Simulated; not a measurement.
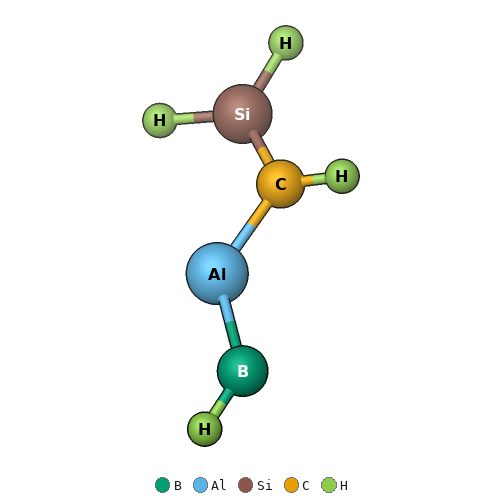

Rendered structure (ball-and-stick style).

Computed geometry: PBE-D4/def2-SVP optimisation. No frequency run is at hand to confirm it as a minimum.

> Give the formula.

CH₄AlBSi, 8 atoms: 1 carbon, 4 hydrogen, 1 aluminium, 1 boron and 1 silicon.

> How many bonds of each kind are drawn?

2 Si–H, 1 Al–B, 1 C–H, 1 C–Si, 1 B–H, 1 C–Al. Sticks follow a distance rule.

The run behind this (8 atoms in its input) took 29 s of wall time on 2 threads of Arm Neoverse V1. The host was shared, so the time is rough. The program was a development build.
